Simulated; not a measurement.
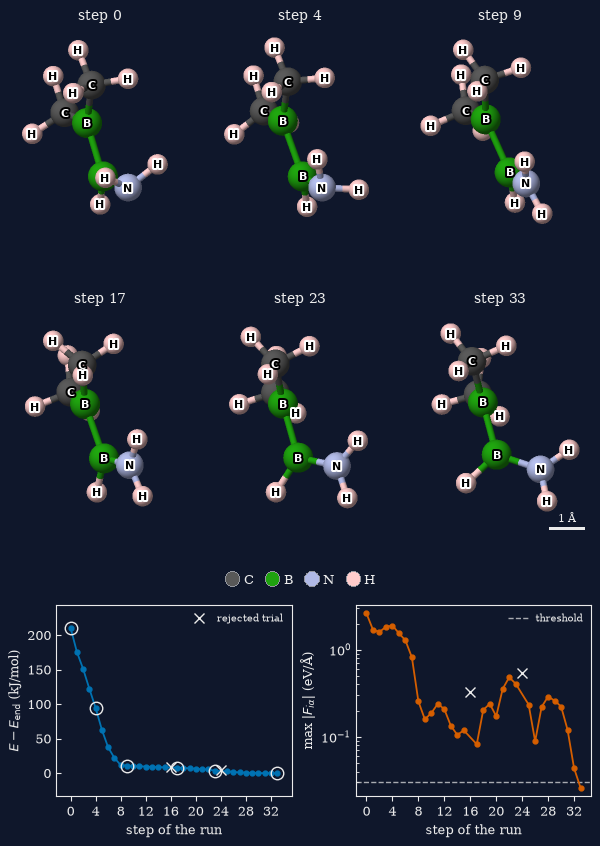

Frames of a relaxation of C$_{2}$H$_{9}$B$_{2}$N (coarse preliminary run), marked on the history of the run. A ball-and-stick model, seen from a free direction.

The start comes from a force field.

The calculation used RKS PBE-D4/def2-SVP.

The input:
```yaml
crystal:
  periodic: [false, false, false]
  atoms:
    - {symbol: C, position_ang: [-0.475300, 1.365800, -0.049800]}
    - {symbol: B, position_ang: [0.110800, 0.004700, 0.340100]}
    - {symbol: C, position_ang: [0.696400, -0.219900, 1.777800]}
    - {symbol: B, position_ang: [0.219000, -1.232500, -0.764900]}
    - {symbol: N, position_ang: [-0.427700, -1.082400, -2.179100]}
    - {symbol: H, position_ang: [-0.461500, 2.141100, 0.783500]}
    - {symbol: H, position_ang: [0.050900, 1.834300, -0.925600]}
    - {symbol: H, position_ang: [-1.551300, 1.285700, -0.341400]}
    - {symbol: H, position_ang: [1.807000, -0.469100, 1.743200]}
    - {symbol: H, position_ang: [0.191600, -1.048200, 2.319400]}
    - {symbol: H, position_ang: [0.624600, 0.697900, 2.427100]}
    - {symbol: H, position_ang: [0.640600, -2.269800, -0.432200]}
    - {symbol: H, position_ang: [-1.481200, -0.773100, -2.074500]}
    - {symbol: H, position_ang: [0.043300, -0.263800, -2.594700]}
basis:
  gaussian: {orbitals: def2-SVP}
hamiltonian: {xc: pbe, dispersion: d4}
relax: {f_tol: 0.03, max_steps: 200}
```

Launched with:
```bash
dft run in.yaml --threads 4 --pin off --events-out ev --progress --plain --max-ram 10444MiB
```

Question: Describe the path.

Answer: H14 moves most after the best rigid fit: 2.31 Å. By element the largest moves are H 2.31 Å, N 0.64 Å, C 0.61 Å, B 0.49 Å. Among the contacts that change: B4–N5 1.562 → 1.404 Å, N5–H13 1.103 → 1.021 Å, B4–H12 1.168 → 1.231 Å, C1–B2 1.532 → 1.581 Å. Bond angles that change, for instance: B4–N5–H14 104.6° → 124.3°, B4–N5–H13 109.7° → 123.2°, H13–N5–H14 104.6° → 112.5°. Among other motions, groups turn about B2–B4 by about 85°, B2–C3 by about 25°, C1–B2 by about 25°. The energy falls by 210.5 kJ/mol in 31 accepted moves (33 points after the start). The largest force component goes from 2.6 to 0.026 eV/Å. The line search rejected the trial steps at points 16, 24 of the run, counted from 0. Cost: 33 s on 4 threads of Arm Neoverse V2, with other jobs on the host. From step 0 to 4: H13 moves most (0.76 Å), energy −116.1 kJ/mol. From step 4 to 9: H13 moves most (0.85 Å), energy −83.6 kJ/mol. From step 9 to 17: H12 moves most (0.60 Å), energy −2.73 kJ/mol. From step 17 to 23: H atoms move most (0.79 Å), energy −4.34 kJ/mol. From step 23 to 33: H14 moves most (0.73 Å), energy −3.72 kJ/mol.

| step | E − E(0), kJ/mol | largest force component, eV/Å | note |
| --- | --- | --- | --- |
| 0 | 0.00 | 2.6103 |  |
| 1 | -34.70 | 1.6959 |  |
| 2 | -59.39 | 1.6029 |  |
| 3 | -88.28 | 1.8352 |  |
| 4 | -116.06 | 1.8929 |  |
| 5 | -147.75 | 1.5490 |  |
| 6 | -173.10 | 1.2811 |  |
| 7 | -188.34 | 0.8171 |  |
| 8 | -198.65 | 0.2553 |  |
| 9 | -199.68 | 0.1588 |  |
| 10 | -200.39 | 0.1881 |  |
| 11 | -200.49 | 0.2398 |  |
| 12 | -200.79 | 0.2076 |  |
| 14 | -201.51 | 0.1053 |  |
| 15 | -201.99 | 0.1189 |  |
| 16 | -201.79 | 0.3252 | rejected |
| 17 | -202.41 | 0.0823 |  |
| 18 | -202.84 | 0.2036 |  |
| 20 | -203.91 | 0.1726 |  |
| 21 | -204.78 | 0.3557 |  |
| 22 | -204.98 | 0.4836 |  |
| 23 | -206.75 | 0.4072 |  |
| 25 | -207.92 | 0.2344 |  |
| 26 | -208.69 | 0.0889 |  |
| 27 | -209.27 | 0.2209 |  |
| 28 | -209.64 | 0.2901 |  |
| 29 | -209.92 | 0.2606 |  |
| 31 | -210.38 | 0.1204 |  |
| 32 | -210.44 | 0.0437 |  |
| 33 | -210.47 | 0.0260 |  |
